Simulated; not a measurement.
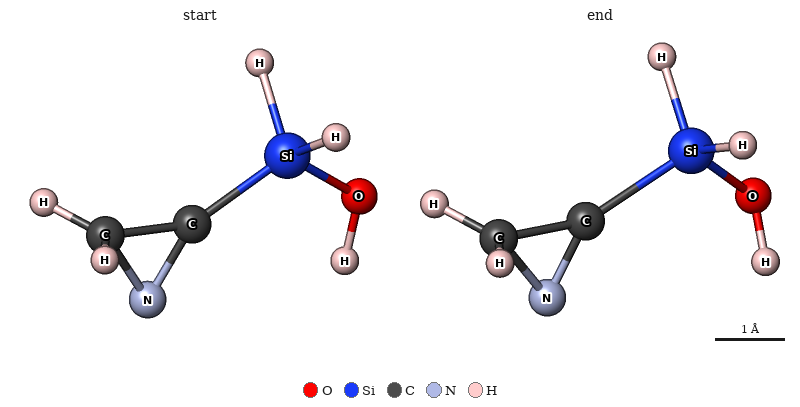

The structure of C$_{2}$H$_{5}$NOSi (coarse preliminary run) before (left) and after (right) a relaxation, at one scale.

A ball-and-stick model, seen from a free direction.

The start comes from a force field.

These are results of RKS PBE-D4/def2-SVP, not measurements.

Input file:
```yaml
crystal:
  periodic: [false, false, false]
  atoms:
    - {symbol: O, position_ang: [-2.072000, -0.919500, -0.858300]}
    - {symbol: Si, position_ang: [-0.892200, -0.819900, 0.246700]}
    - {symbol: C, position_ang: [0.340700, 0.335500, -0.111300]}
    - {symbol: N, position_ang: [0.798100, 1.220200, -0.955000]}
    - {symbol: C, position_ang: [1.594800, 0.923500, 0.254600]}
    - {symbol: H, position_ang: [-2.020000, -0.241600, -1.615600]}
    - {symbol: H, position_ang: [-0.324200, -2.193500, 0.367800]}
    - {symbol: H, position_ang: [-1.479700, -0.538600, 1.559300]}
    - {symbol: H, position_ang: [2.530200, 0.452200, 0.092500]}
    - {symbol: H, position_ang: [1.607600, 1.730500, 1.022500]}
basis:
  gaussian: {orbitals: def2-SVP}
hamiltonian: {xc: pbe, dispersion: d4}
relax: {f_tol: 0.03, max_steps: 200}
```

Launched with:
```bash
dft run in.yaml --threads 4 --pin off --events-out ev --progress --plain --max-ram 10444MiB
```

Question: Summarise the run.

Answer: The atom that moves furthest after the best rigid fit is H6 (0.35 Å). By element the largest moves are H 0.35 Å, O 0.25 Å, C 0.12 Å, Si 0.11 Å, N 0.03 Å. Near-neighbour distances that change, for instance: Si2–C3 1.727 → 1.876 Å, O1–Si2 1.620 → 1.675 Å, C5–H9 1.060 → 1.105 Å, O1–H6 1.018 → 0.974 Å. Among the angles between lasting bonds that change: Si2–C3–N4 146.9° → 141.2°, H7–Si2–H8 104.9° → 110.4°, C3–Si2–H8 110.1° → 105.5°. Among other motions, torsion angles change about O1–Si2 by about 45°. The energy falls by 12.3 kcal/mol in 17 accepted moves (21 points after the start). The largest force component goes from 3 to 0.013 eV/Å. The line search rejected the trial steps at points 8, 10, 14, 19 of the run, counted from 0. The forces were under the threshold at step 11 (counted from 0), but the run went on from there.

Timing: the run behind this (10 atoms in its input) needed 24 s of wall time on 4 threads of Arm Neoverse V1. The host was shared with other jobs. The program was a development build.
